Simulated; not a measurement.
Run report: SiNH$_{6}$Cl, molecular dynamics (part 1 of 5)

The run: molecular dynamics of SiNH$_{6}$Cl. Method and program: RKS PBE0-D4/def2-SVP.

It belongs to a series of runs on one base structure; here: dynamics from the highest image of the converged band. Figures and captions count atoms from 1; the log counts them from 0 in places.

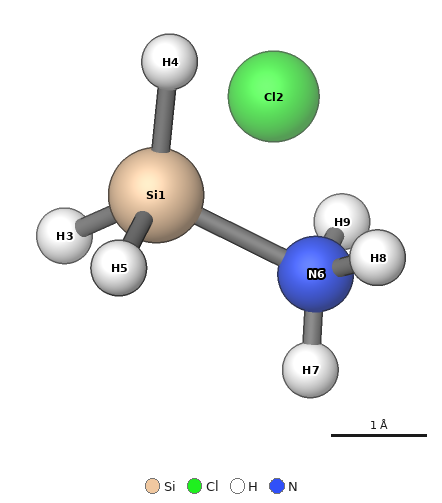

*The input geometry (ball-and-stick view, seen at a tilt; atoms are numbered from 1 in the order of the input).*

Bond lengths as drawn: H–N 1.02 to 1.09 Å, H–Si 1.48 to 1.51 Å and N–Si 1.89 Å.

Summary

- outcome: finished
- mean temperature over the second half: 180 K
- trajectory: 200 steps, 100 fs
- ensemble: nve
- temperature in the input: 300.0 K
- time step: 0.5 fs
- potential energy (last step): −21971.6586 eV
- mean-field energy (last step): −21971.5198 eV
- largest force (length of the vector) (last step): 1.797 eV/Å
- hardware: 1 thread of Arm Neoverse V2, 24 GiB of memory available, shared host
- wall time: 8.2 min
- peak memory: 0.14 GiB

Remarks

So short a trajectory is not equilibrated.

Input file
```yaml
crystal:
  periodic: [false, false, false]
  atoms:
    - { symbol: Si, position_ang: [-0.325516, 0.065465, -0.131011] }
    - { symbol: Cl, position_ang: [0.239058, 0.676869, 2.477263] }
    - { symbol: H, position_ang: [0.712763, -0.95344, 0.131789] }
    - { symbol: H, position_ang: [-0.027516, 1.505354, -0.28413] }
    - { symbol: H, position_ang: [-0.954765, -0.345913, -1.44354] }
    - { symbol: "N", position_ang: [-1.861321, -0.219244, 0.928576] }
    - { symbol: H, position_ang: [-2.185968, -1.188475, 0.93539] }
    - { symbol: H, position_ang: [-2.646955, 0.387284, 0.684] }
    - { symbol: H, position_ang: [-1.40028, 0.072102, 1.876664] }
basis:
  gaussian: { orbitals: def2-SVP }
hamiltonian:
  xc: pbe0
  dispersion: d4
md:
  timestep: 0.5
  n_steps: 200
  ensemble: nve
  temperature: 300.0
  initial_velocities: maxwell_boltzmann
  seed: 8337
```

Command:
```bash
dft run input.yaml --threads 1 --pin off --max-ram 2048MiB --backend cpu --events-out ev --progress --plain --runs-dir out
```

Log
```
Engine: dft, aarch64-unknown-linux-gnu
Functional definition: PBE0
  parameter a = 0.25
  parameter kappa = 0.804
  parameter beta = 0.06672455060314922
  exchange = (1 - a)*pbe_x(kappa = kappa, mu = beta*pi^2/3) + a*exact_x
  correlation = pbe_c(beta = beta)
833 factors; integrals over basis functions are off by at most 5.8e-4 eV
mean field evaluation 1: about -21968.6717 eV, gradient 3.8e1 eV
mean field evaluation 2: about -21967.7499 eV, gradient 4.3e1 eV
mean field evaluation 4: about -21971.5349 eV, gradient 1.2e0 eV
mean field evaluation 8: about -21971.5459 eV, gradient 1.1e-2 eV
mean field -21971.54586531 eV, -807.4394177014 hartree, gradient 9.2e-6 eV, S^2 0.000000; 0 other end points of the search recorded, 0 dependent functions left out
the calculation of the forces begins
reference -21971.54588785 eV, -807.4394185299 hartree; 22, 22 occupied and 58, 58 virtual orbitals, 833 factors
md step     0: t =     0.00 fs  T =   300.0 K  F+E_penalty+E_count = -21971.68494833 eV  E_kin = 0.271446 eV  conserved = -21971.41350233 eV  (24 SCF iters)
these checks for a lower state are left out or cut short: starts, cluster_reference, orbital_swaps, neighbouring_geometries, increment
833 factors; integrals over basis functions are off by at most 5.8e-4 eV
mean field evaluation 16: about -21971.5309 eV, gradient 3.8e-3 eV
mean field -21971.53746324 eV, -807.4391089310 hartree, gradient 1.6e-5 eV, S^2 0.000000; 0 other end points of the search recorded, 0 dependent functions left out
the calculation of the forces begins
reference -21971.53748586 eV, -807.4391097622 hartree; 22, 22 occupied and 58, 58 virtual orbitals, 833 factors
md step     1: t =     0.50 fs  T =   290.7 K  F+E_penalty+E_count = -21971.67630955 eV  E_kin = 0.263039 eV  conserved = -21971.41327073 eV  (28 SCF iters)
[... from here on the SCF iterations and repeated set-up lines of each step are left out, up to the last step ...]
md step     2: t =     1.00 fs  T =   266.1 K  F+E_penalty+E_count = -21971.65354994 eV  E_kin = 0.240740 eV  conserved = -21971.41280987 eV  (28 SCF iters)
md step     3: t =     1.50 fs  T =   233.7 K  F+E_penalty+E_count = -21971.62377129 eV  E_kin = 0.211479 eV  conserved = -21971.41229196 eV  (28 SCF iters)
md step     4: t =     2.00 fs  T =   202.5 K  F+E_penalty+E_count = -21971.59512426 eV  E_kin = 0.183267 eV  conserved = -21971.41185740 eV  (28 SCF iters)
md step     5: t =     2.50 fs  T =   180.0 K  F+E_penalty+E_count = -21971.57449199 eV  E_kin = 0.162880 eV  conserved = -21971.41161247 eV  (23 SCF iters)
md step     6: t =     3.00 fs  T =   170.3 K  F+E_penalty+E_count = -21971.56573860 eV  E_kin = 0.154113 eV  conserved = -21971.41162574 eV  (23 SCF iters)
md step     7: t =     3.50 fs  T =   173.2 K  F+E_penalty+E_count = -21971.56862740 eV  E_kin = 0.156718 eV  conserved = -21971.41190969 eV  (23 SCF iters)
md step     8: t =     4.00 fs  T =   183.8 K  F+E_penalty+E_count = -21971.57868671 eV  E_kin = 0.166289 eV  conserved = -21971.41239808 eV  (24 SCF iters)
md step     9: t =     4.50 fs  T =   193.9 K  F+E_penalty+E_count = -21971.58834705 eV  E_kin = 0.175411 eV  conserved = -21971.41293649 eV  (28 SCF iters)
md step    10: t =     5.00 fs  T =   194.7 K  F+E_penalty+E_count = -21971.58944628 eV  E_kin = 0.176143 eV  conserved = -21971.41330355 eV  (28 SCF iters)
md step    11: t =     5.50 fs  T =   180.6 K  F+E_penalty+E_count = -21971.57669148 eV  E_kin = 0.163407 eV  conserved = -21971.41328440 eV  (28 SCF iters)
md step    12: t =     6.00 fs  T =   152.6 K  F+E_penalty+E_count = -21971.55086018 eV  E_kin = 0.138055 eV  conserved = -21971.41280533 eV  (28 SCF iters)
md step    13: t =     6.50 fs  T =   118.9 K  F+E_penalty+E_count = -21971.51968568 eV  E_kin = 0.107620 eV  conserved = -21971.41206563 eV  (28 SCF iters)
md step    14: t =     7.00 fs  T =    91.9 K  F+E_penalty+E_count = -21971.49463217 eV  E_kin = 0.083137 eV  conserved = -21971.41149490 eV  (23 SCF iters)
md step    15: t =     7.50 fs  T =    80.6 K  F+E_penalty+E_count = -21971.48441527 eV  E_kin = 0.072960 eV  conserved = -21971.41145510 eV  (22 SCF iters)
md step    16: t =     8.00 fs  T =    85.9 K  F+E_penalty+E_count = -21971.48968008 eV  E_kin = 0.077753 eV  conserved = -21971.41192731 eV  (23 SCF iters)
md step    17: t =     8.50 fs  T =   100.2 K  F+E_penalty+E_count = -21971.50324225 eV  E_kin = 0.090696 eV  conserved = -21971.41254634 eV  (22 SCF iters)
md step    18: t =     9.00 fs  T =   113.3 K  F+E_penalty+E_count = -21971.51541983 eV  E_kin = 0.102485 eV  conserved = -21971.41293529 eV  (25 SCF iters)
md step    19: t =     9.50 fs  T =   118.0 K  F+E_penalty+E_count = -21971.51974493 eV  E_kin = 0.106788 eV  conserved = -21971.41295680 eV  (28 SCF iters)
md step    20: t =    10.00 fs  T =   113.4 K  F+E_penalty+E_count = -21971.51530100 eV  E_kin = 0.102600 eV  conserved = -21971.41270076 eV  (28 SCF iters)
md step    21: t =    10.50 fs  T =   103.1 K  F+E_penalty+E_count = -21971.50560673 eV  E_kin = 0.093266 eV  conserved = -21971.41234113 eV  (28 SCF iters)
md step    22: t =    11.00 fs  T =    92.9 K  F+E_penalty+E_count = -21971.49603737 eV  E_kin = 0.084013 eV  conserved = -21971.41202434 eV  (24 SCF iters)
md step    23: t =    11.50 fs  T =    88.0 K  F+E_penalty+E_count = -21971.49149914 eV  E_kin = 0.079664 eV  conserved = -21971.41183502 eV  (23 SCF iters)
md step    24: t =    12.00 fs  T =    91.9 K  F+E_penalty+E_count = -21971.49499787 eV  E_kin = 0.083192 eV  conserved = -21971.41180569 eV  (22 SCF iters)
md step    25: t =    12.50 fs  T =   105.1 K  F+E_penalty+E_count = -21971.50702689 eV  E_kin = 0.095088 eV  conserved = -21971.41193845 eV  (22 SCF iters)
md step    26: t =    13.00 fs  T =   125.2 K  F+E_penalty+E_count = -21971.52549453 eV  E_kin = 0.113279 eV  conserved = -21971.41221550 eV  (23 SCF iters)
md step    27: t =    13.50 fs  T =   147.5 K  F+E_penalty+E_count = -21971.54604545 eV  E_kin = 0.133454 eV  conserved = -21971.41259131 eV  (28 SCF iters)
md step    28: t =    14.00 fs  T =   165.7 K  F+E_penalty+E_count = -21971.56288676 eV  E_kin = 0.149917 eV  conserved = -21971.41296989 eV  (28 SCF iters)
md step    29: t =    14.50 fs  T =   173.8 K  F+E_penalty+E_count = -21971.57040999 eV  E_kin = 0.157217 eV  conserved = -21971.41319279 eV  (28 SCF iters)
md step    30: t =    15.00 fs  T =   168.6 K  F+E_penalty+E_count = -21971.56567931 eV  E_kin = 0.152593 eV  conserved = -21971.41308609 eV  (28 SCF iters)
md step    31: t =    15.50 fs  T =   152.9 K  F+E_penalty+E_count = -21971.55095475 eV  E_kin = 0.138359 eV  conserved = -21971.41259572 eV  (28 SCF iters)
md step    32: t =    16.00 fs  T =   135.1 K  F+E_penalty+E_count = -21971.53421464 eV  E_kin = 0.122283 eV  conserved = -21971.41193147 eV  (28 SCF iters)
md step    33: t =    16.50 fs  T =   126.2 K  F+E_penalty+E_count = -21971.52574845 eV  E_kin = 0.114230 eV  conserved = -21971.41151829 eV  (22 SCF iters)
md step    34: t =    17.00 fs  T =   132.8 K  F+E_penalty+E_count = -21971.53180742 eV  E_kin = 0.120139 eV  conserved = -21971.41166880 eV  (23 SCF iters)
md step    35: t =    17.50 fs  T =   152.3 K  F+E_penalty+E_count = -21971.55005511 eV  E_kin = 0.137770 eV  conserved = -21971.41228498 eV  (28 SCF iters)
md step    36: t =    18.00 fs  T =   174.7 K  F+E_penalty+E_count = -21971.57099672 eV  E_kin = 0.158047 eV  conserved = -21971.41295003 eV  (28 SCF iters)
md step    37: t =    18.50 fs  T =   188.8 K  F+E_penalty+E_count = -21971.58411250 eV  E_kin = 0.170818 eV  conserved = -21971.41329418 eV  (28 SCF iters)
md step    38: t =    19.00 fs  T =   188.2 K  F+E_penalty+E_count = -21971.58352306 eV  E_kin = 0.170303 eV  conserved = -21971.41321960 eV  (24 SCF iters)
md step    39: t =    19.50 fs  T =   173.4 K  F+E_penalty+E_count = -21971.56976176 eV  E_kin = 0.156911 eV  conserved = -21971.41285113 eV  (28 SCF iters)
md step    40: t =    20.00 fs  T =   150.0 K  F+E_penalty+E_count = -21971.54811490 eV  E_kin = 0.135734 eV  conserved = -21971.41238048 eV  (28 SCF iters)
md step    41: t =    20.50 fs  T =   125.7 K  F+E_penalty+E_count = -21971.52572994 eV  E_kin = 0.113766 eV  conserved = -21971.41196400 eV  (24 SCF iters)
md step    42: t =    21.00 fs  T =   107.7 K  F+E_penalty+E_count = -21971.50910598 eV  E_kin = 0.097409 eV  conserved = -21971.41169668 eV  (23 SCF iters)
md step    43: t =    21.50 fs  T =   100.4 K  F+E_penalty+E_count = -21971.50247634 eV  E_kin = 0.090851 eV  conserved = -21971.41162556 eV  (23 SCF iters)
md step    44: t =    22.00 fs  T =   105.2 K  F+E_penalty+E_count = -21971.50697672 eV  E_kin = 0.095213 eV  conserved = -21971.41176403 eV  (22 SCF iters)
md step    45: t =    22.50 fs  T =   119.7 K  F+E_penalty+E_count = -21971.52041562 eV  E_kin = 0.108322 eV  conserved = -21971.41209329 eV  (23 SCF iters)
md step    46: t =    23.00 fs  T =   138.3 K  F+E_penalty+E_count = -21971.53763752 eV  E_kin = 0.125092 eV  conserved = -21971.41254599 eV  (23 SCF iters)
md step    47: t =    23.50 fs  T =   153.3 K  F+E_penalty+E_count = -21971.55168440 eV  E_kin = 0.138694 eV  conserved = -21971.41299001 eV  (28 SCF iters)
md step    48: t =    24.00 fs  T =   157.8 K  F+E_penalty+E_count = -21971.55596929 eV  E_kin = 0.142737 eV  conserved = -21971.41323219 eV  (28 SCF iters)
md step    49: t =    24.50 fs  T =   148.3 K  F+E_penalty+E_count = -21971.54727300 eV  E_kin = 0.134183 eV  conserved = -21971.41309044 eV  (28 SCF iters)
md step    50: t =    25.00 fs  T =   128.0 K  F+E_penalty+E_count = -21971.52837050 eV  E_kin = 0.115829 eV  conserved = -21971.41254138 eV  (28 SCF iters)
md step    51: t =    25.50 fs  T =   106.4 K  F+E_penalty+E_count = -21971.50809809 eV  E_kin = 0.096256 eV  conserved = -21971.41184194 eV  (23 SCF iters)
md step    52: t =    26.00 fs  T =    94.9 K  F+E_penalty+E_count = -21971.49728753 eV  E_kin = 0.085858 eV  conserved = -21971.41142926 eV  (22 SCF iters)
md step    53: t =    26.50 fs  T =   100.2 K  F+E_penalty+E_count = -21971.50225535 eV  E_kin = 0.090677 eV  conserved = -21971.41157797 eV  (22 SCF iters)
md step    54: t =    27.00 fs  T =   120.1 K  F+E_penalty+E_count = -21971.52078972 eV  E_kin = 0.108638 eV  conserved = -21971.41215140 eV  (23 SCF iters)
md step    55: t =    27.50 fs  T =   145.2 K  F+E_penalty+E_count = -21971.54411105 eV  E_kin = 0.131364 eV  conserved = -21971.41274722 eV  (28 SCF iters)
md step    56: t =    28.00 fs  T =   165.5 K  F+E_penalty+E_count = -21971.56279238 eV  E_kin = 0.149744 eV  conserved = -21971.41304823 eV  (28 SCF iters)
md step    57: t =    28.50 fs  T =   175.4 K  F+E_penalty+E_count = -21971.57165840 eV  E_kin = 0.158663 eV  conserved = -21971.41299497 eV  (25 SCF iters)
md step    58: t =    29.00 fs  T =   174.9 K  F+E_penalty+E_count = -21971.57097357 eV  E_kin = 0.158263 eV  conserved = -21971.41271062 eV  (28 SCF iters)
md step    59: t =    29.50 fs  T =   168.4 K  F+E_penalty+E_count = -21971.56477319 eV  E_kin = 0.152415 eV  conserved = -21971.41235787 eV  (28 SCF iters)
md step    60: t =    30.00 fs  T =   161.7 K  F+E_penalty+E_count = -21971.55839234 eV  E_kin = 0.146333 eV  conserved = -21971.41205885 eV  (23 SCF iters)
md step    61: t =    30.50 fs  T =   159.8 K  F+E_penalty+E_count = -21971.55648277 eV  E_kin = 0.144599 eV  conserved = -21971.41188359 eV  (24 SCF iters)
md step    62: t =    31.00 fs  T =   165.7 K  F+E_penalty+E_count = -21971.56179990 eV  E_kin = 0.149934 eV  conserved = -21971.41186628 eV  (23 SCF iters)
md step    63: t =    31.50 fs  T =   179.7 K  F+E_penalty+E_count = -21971.57458647 eV  E_kin = 0.162568 eV  conserved = -21971.41201863 eV  (23 SCF iters)
md step    64: t =    32.00 fs  T =   199.0 K  F+E_penalty+E_count = -21971.59239572 eV  E_kin = 0.180072 eV  conserved = -21971.41232415 eV  (22 SCF iters)
md step    65: t =    32.50 fs  T =   218.5 K  F+E_penalty+E_count = -21971.61042111 eV  E_kin = 0.197701 eV  conserved = -21971.41272057 eV  (28 SCF iters)
md step    66: t =    33.00 fs  T =   231.5 K  F+E_penalty+E_count = -21971.62257778 eV  E_kin = 0.209495 eV  conserved = -21971.41308327 eV  (28 SCF iters)
md step    67: t =    33.50 fs  T =   232.4 K  F+E_penalty+E_count = -21971.62353616 eV  E_kin = 0.210300 eV  conserved = -21971.41323612 eV  (28 SCF iters)
md step    68: t =    34.00 fs  T =   219.3 K  F+E_penalty+E_count = -21971.61142640 eV  E_kin = 0.198398 eV  conserved = -21971.41302876 eV  (28 SCF iters)
md step    69: t =    34.50 fs  T =   196.2 K  F+E_penalty+E_count = -21971.58996036 eV  E_kin = 0.177484 eV  conserved = -21971.41247648 eV  (28 SCF iters)
md step    70: t =    35.00 fs  T =   172.5 K  F+E_penalty+E_count = -21971.56794511 eV  E_kin = 0.156098 eV  conserved = -21971.41184714 eV  (23 SCF iters)
md step    71: t =    35.50 fs  T =   158.7 K  F+E_penalty+E_count = -21971.55509731 eV  E_kin = 0.143563 eV  conserved = -21971.41153478 eV  (22 SCF iters)
md step    72: t =    36.00 fs  T =   159.6 K  F+E_penalty+E_count = -21971.55618987 eV  E_kin = 0.144445 eV  conserved = -21971.41174453 eV  (22 SCF iters)
md step    73: t =    36.50 fs  T =   172.1 K  F+E_penalty+E_count = -21971.56804991 eV  E_kin = 0.155740 eV  conserved = -21971.41231039 eV  (22 SCF iters)
md step    74: t =    37.00 fs  T =   186.9 K  F+E_penalty+E_count = -21971.58195894 eV  E_kin = 0.169097 eV  conserved = -21971.41286204 eV  (28 SCF iters)
md step    75: t =    37.50 fs  T =   194.5 K  F+E_penalty+E_count = -21971.58914409 eV  E_kin = 0.176016 eV  conserved = -21971.41312813 eV  (28 SCF iters)
md step    76: t =    38.00 fs  T =   190.0 K  F+E_penalty+E_count = -21971.58501778 eV  E_kin = 0.171955 eV  conserved = -21971.41306296 eV  (28 SCF iters)
md step    77: t =    38.50 fs  T =   173.9 K  F+E_penalty+E_count = -21971.57013488 eV  E_kin = 0.157364 eV  conserved = -21971.41277098 eV  (25 SCF iters)
md step    78: t =    39.00 fs  T =   150.7 K  F+E_penalty+E_count = -21971.54875469 eV  E_kin = 0.136362 eV  conserved = -21971.41239247 eV  (28 SCF iters)
md step    79: t =    39.50 fs  T =   126.7 K  F+E_penalty+E_count = -21971.52669200 eV  E_kin = 0.114651 eV  conserved = -21971.41204137 eV  (23 SCF iters)
md step    80: t =    40.00 fs  T =   107.9 K  F+E_penalty+E_count = -21971.50945810 eV  E_kin = 0.097661 eV  conserved = -21971.41179757 eV  (23 SCF iters)
md step    81: t =    40.50 fs  T =    98.6 K  F+E_penalty+E_count = -21971.50090928 eV  E_kin = 0.089194 eV  conserved = -21971.41171495 eV  (23 SCF iters)
md step    82: t =    41.00 fs  T =   100.0 K  F+E_penalty+E_count = -21971.50233680 eV  E_kin = 0.090512 eV  conserved = -21971.41182434 eV  (22 SCF iters)
md step    83: t =    41.50 fs  T =   110.4 K  F+E_penalty+E_count = -21971.51199805 eV  E_kin = 0.099879 eV  conserved = -21971.41211947 eV  (23 SCF iters)
md step    84: t =    42.00 fs  T =   124.6 K  F+E_penalty+E_count = -21971.52529416 eV  E_kin = 0.112760 eV  conserved = -21971.41253415 eV  (23 SCF iters)
md step    85: t =    42.50 fs  T =   135.9 K  F+E_penalty+E_count = -21971.53591846 eV  E_kin = 0.122993 eV  conserved = -21971.41292502 eV  (28 SCF iters)
md step    86: t =    43.00 fs  T =   138.2 K  F+E_penalty+E_count = -21971.53815518 eV  E_kin = 0.125059 eV  conserved = -21971.41309644 eV  (28 SCF iters)
md step    87: t =    43.50 fs  T =   129.3 K  F+E_penalty+E_count = -21971.52985502 eV  E_kin = 0.116958 eV  conserved = -21971.41289735 eV  (27 SCF iters)
md step    88: t =    44.00 fs  T =   112.9 K  F+E_penalty+E_count = -21971.51455031 eV  E_kin = 0.102181 eV  conserved = -21971.41236946 eV  (28 SCF iters)
md step    89: t =    44.50 fs  T =    98.1 K  F+E_penalty+E_count = -21971.50058168 eV  E_kin = 0.088772 eV  conserved = -21971.41180988 eV  (28 SCF iters)
md step    90: t =    45.00 fs  T =    93.9 K  F+E_penalty+E_count = -21971.49653440 eV  E_kin = 0.084939 eV  conserved = -21971.41159581 eV  (23 SCF iters)
md step    91: t =    45.50 fs  T =   103.7 K  F+E_penalty+E_count = -21971.50566470 eV  E_kin = 0.093797 eV  conserved = -21971.41186778 eV  (23 SCF iters)
md step    92: t =    46.00 fs  T =   123.1 K  F+E_penalty+E_count = -21971.52382378 eV  E_kin = 0.111410 eV  conserved = -21971.41241391 eV  (28 SCF iters)
md step    93: t =    46.50 fs  T =   143.3 K  F+E_penalty+E_count = -21971.54251485 eV  E_kin = 0.129629 eV  conserved = -21971.41288586 eV  (28 SCF iters)
md step    94: t =    47.00 fs  T =   155.8 K  F+E_penalty+E_count = -21971.55408553 eV  E_kin = 0.141012 eV  conserved = -21971.41307348 eV  (28 SCF iters)
md step    95: t =    47.50 fs  T =   157.1 K  F+E_penalty+E_count = -21971.55509516 eV  E_kin = 0.142124 eV  conserved = -21971.41297092 eV  (28 SCF iters)
md step    96: t =    48.00 fs  T =   148.1 K  F+E_penalty+E_count = -21971.54665055 eV  E_kin = 0.133965 eV  conserved = -21971.41268545 eV  (28 SCF iters)
md step    97: t =    48.50 fs  T =   133.2 K  F+E_penalty+E_count = -21971.53289533 eV  E_kin = 0.120556 eV  conserved = -21971.41233915 eV  (25 SCF iters)
md step    98: t =    49.00 fs  T =   118.3 K  F+E_penalty+E_count = -21971.51910987 eV  E_kin = 0.107080 eV  conserved = -21971.41203014 eV  (28 SCF iters)
md step    99: t =    49.50 fs  T =   108.6 K  F+E_penalty+E_count = -21971.51010045 eV  E_kin = 0.098270 eV  conserved = -21971.41183042 eV  (23 SCF iters)
md step   100: t =    50.00 fs  T =   107.4 K  F+E_penalty+E_count = -21971.50898801 eV  E_kin = 0.097198 eV  conserved = -21971.41178974 eV  (23 SCF iters)
md step   101: t =    50.50 fs  T =   115.4 K  F+E_penalty+E_count = -21971.51638588 eV  E_kin = 0.104455 eV  conserved = -21971.41193086 eV  (22 SCF iters)
md step   102: t =    51.00 fs  T =   130.2 K  F+E_penalty+E_count = -21971.53006069 eV  E_kin = 0.117826 eV  conserved = -21971.41223478 eV  (23 SCF iters)
md step   103: t =    51.50 fs  T =   146.6 K  F+E_penalty+E_count = -21971.54530115 eV  E_kin = 0.132679 eV  conserved = -21971.41262229 eV  (23 SCF iters)
md step   104: t =    52.00 fs  T =   158.4 K  F+E_penalty+E_count = -21971.55624686 eV  E_kin = 0.143300 eV  conserved = -21971.41294734 eV  (28 SCF iters)
md step   105: t =    52.50 fs  T =   160.4 K  F+E_penalty+E_count = -21971.55819956 eV  E_kin = 0.145166 eV  conserved = -21971.41303343 eV  (28 SCF iters)
md step   106: t =    53.00 fs  T =   152.0 K  F+E_penalty+E_count = -21971.55027368 eV  E_kin = 0.137499 eV  conserved = -21971.41277498 eV  (28 SCF iters)
md step   107: t =    53.50 fs  T =   137.7 K  F+E_penalty+E_count = -21971.53682871 eV  E_kin = 0.124569 eV  conserved = -21971.41225999 eV  (28 SCF iters)
md step   108: t =    54.00 fs  T =   126.2 K  F+E_penalty+E_count = -21971.52594179 eV  E_kin = 0.114156 eV  conserved = -21971.41178597 eV  (23 SCF iters)
md step   109: t =    54.50 fs  T =   125.1 K  F+E_penalty+E_count = -21971.52489748 eV  E_kin = 0.113235 eV  conserved = -21971.41166252 eV  (23 SCF iters)
```
